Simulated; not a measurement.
BHCl2F: several calculations on one system

Part 1: Relaxation

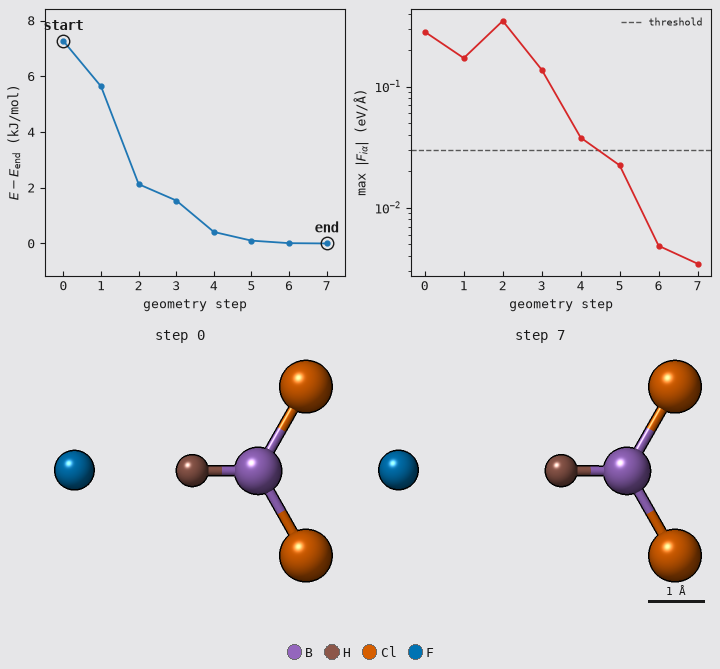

First and last geometry of a relaxation of BHCl₂F (multiplicity 2), with the history of the run. The picture is a ball-and-stick view, seen face on.

The run was meant to prepare an end point of a later path (reaction) calculation, from a guessed geometry; whether the relaxed structure still is that end point isn't judged here.

Theory: UHF/def2-SVP.

Input file:
```yaml
crystal:
  periodic: [false, false, false]
  atoms:
    - { symbol: B, position_ang: [0.0, 0.0, -0.107411] }
    - { symbol: H, position_ang: [0.0, 0.0, 1.080912] }
    - { symbol: Cl, position_ang: [1.51951, 0.0, -0.970995] }
    - { symbol: Cl, position_ang: [-1.51951, 0.0, -0.970995] }
    - { symbol: F, position_ang: [0.0, 0.0, 3.208488] }
magnetization:
  spin_polarized: true
  initial_magnetization: 1
basis:
  gaussian: { orbitals: def2-SVP }
hamiltonian:
  xc: hf
relax:
  f_tol: 0.03
  max_steps: 50
```

Command:
```bash
dft run input.yaml --threads 1 --pin off --max-ram 2048MiB --backend cpu --events-out ev --progress --plain --runs-dir out
```

What do the curves and the structures tell?

Answer. It converged. F5 moves most after the best rigid fit: 0.65 Å. By element the largest moves are F 0.65 Å, Cl 0.16 Å, H 0.16 Å, B 0.16 Å. Over 7 geometry steps the energy falls by 7.26 kJ/mol. The largest force component goes from 0.28 to 0.0035 eV/Å. Cost: 31 s on 1 thread of Arm Neoverse V1, on a shared host, peak memory 0.2 GiB.

| step | E − E(0), kJ/mol | largest force component, eV/Å |
| --- | --- | --- |
| 0 | 0.00 | 0.2827 |
| 1 | -1.63 | 0.1715 |
| 2 | -5.13 | 0.3478 |
| 3 | -5.72 | 0.1376 |
| 4 | -6.85 | 0.0379 |
| 5 | -7.16 | 0.0224 |
| 6 | -7.25 | 0.0049 |
| 7 | -7.26 | 0.0035 |

Limits of the set-up: Hartree-Fock leaves out electron correlation.

Part 2: Relaxation

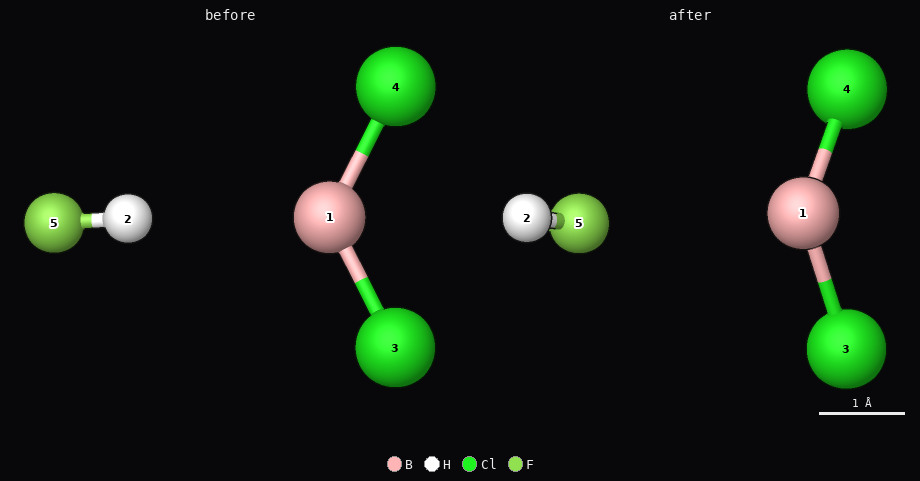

The structure of BHCl2F (multiplicity 2) before (left) and after (right) a relaxation, at one scale.

A ball-and-stick model, seen face on.

The run was meant to prepare an end point of a later path (reaction) calculation, from a guessed geometry; whether the relaxed structure still is that end point isn't judged here.

Method: UHF/def2-SVP. (collinear spin; force threshold 0.03 eV/Å; at most 50 steps)

### Summarise the run.

After 26 accepted moves (36 points after the start) the energy has fallen by 1.56 kcal/mol. Largest force component: 0.38 eV/Å at the start, 0.00061 eV/Å at the end. The line search rejected the trial steps at points 2, 6, 9, 12, 18, 22, 26, 28 and more of the run, counted from 0. The forces were under the threshold at step 29 (counted from 0), but the run went on from there. The atom that moves furthest after the best rigid fit is F5 (0.79 Å). By element the largest moves are F 0.79 Å, H 0.75 Å, B 0.48 Å, Cl 0.26 Å. Among the contacts that change: B1–Cl3 1.731 → 1.740 Å, H2–F5 0.908 → 0.902 Å. Bond angles that change, for instance: Cl3–B1–Cl4 126.5° → 124.2°. Cost: 53 s on 1 thread of Arm Neoverse V1, with other jobs on the host, peak memory 0.14 GiB.

Limits of the set-up: the start holds two separate molecules, 2.4 Å apart at their closest, whose relative position is a soft coordinate and is computed without a dispersion correction; Hartree-Fock leaves out electron correlation.

Part 3: Path

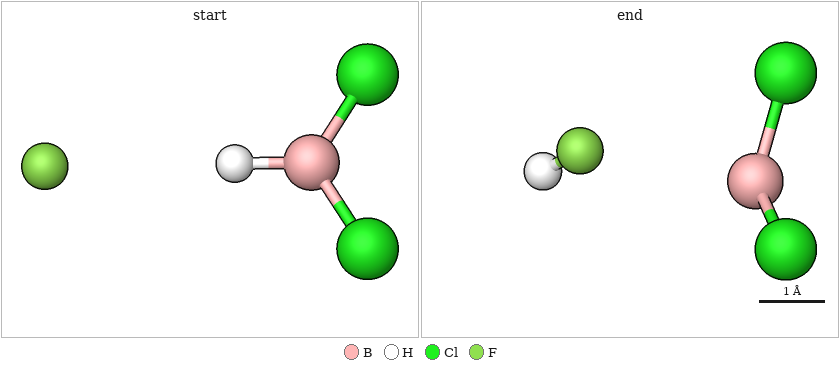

The two relaxed end points of a path for BHCl₂F (multiplicity 2), made up at the start of BHCl2 and F. A ball-and-stick model, seen at a tilt.

Computed with an electronic-structure code, UHF/def2-SVP.

Settings: 5 movable images; climbing image; force threshold 0.05 eV/Å; iteration limit 60.

Start:
```xyz
5

B     0.0000    0.0000   -0.2672
H     0.0000    0.0000    0.9192
Cl    1.5192    0.0000   -1.1346
Cl   -1.5192    0.0000   -1.1346
F     0.0000    0.0000    3.8572
```

End:
```xyz
5

B    -0.0012    0.4046   -0.6191
H     0.0050    0.4889    2.6791
Cl    1.5370   -0.3110   -1.0063
Cl   -1.5391   -0.3110   -1.0070
F    -0.0017   -0.2714    2.1934
```

What barrier does the band find between them, and by what path?

The highest point, image 3, lies 20.9 kcal/mol above the start and 27.6 kcal/mol above the end; the end is at −6.7 kcal/mol relative to the start. A hydrogen atom shifts from one atom to another. Breaking: B1–H2 (1.19 → 1.32 at the top → 3.30 Å). Forming: H2–F5 (2.94 → 1.22 at the top → 0.90 Å). The band converged in 22 iterations. The largest component of the band force went from 140 to 0.045 eV/Å. The climbing image converged on the top of the path. Its vibrational analysis gives one imaginary mode (2678i cm⁻¹), as a transition state must have.

Energies of the converged images:

| image | path (Å) | E (kcal/mol) |
| --- | --- | --- |
| 0 | 0.00 | 0.0 |
| 1 | 0.59 | 0.2 |
| 2 | 1.19 | 2.8 |
| 3 | 1.78 | 20.9 |
| 4 | 2.46 | -3.9 |
| 5 | 3.13 | -5.9 |
| 6 | 3.81 | -6.7 |

The geometry at the top of the path:

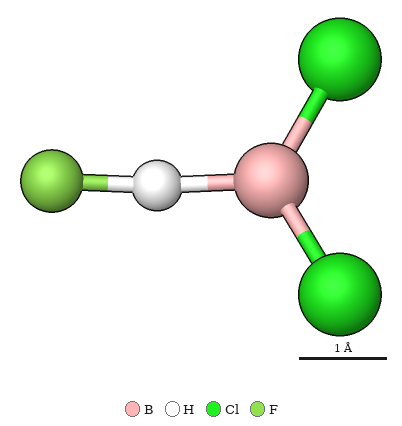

Limits of the set-up: the start holds two separate molecules, 2.9 Å apart at their closest, whose relative position is a soft coordinate and is computed without a dispersion correction; Hartree-Fock leaves out electron correlation.
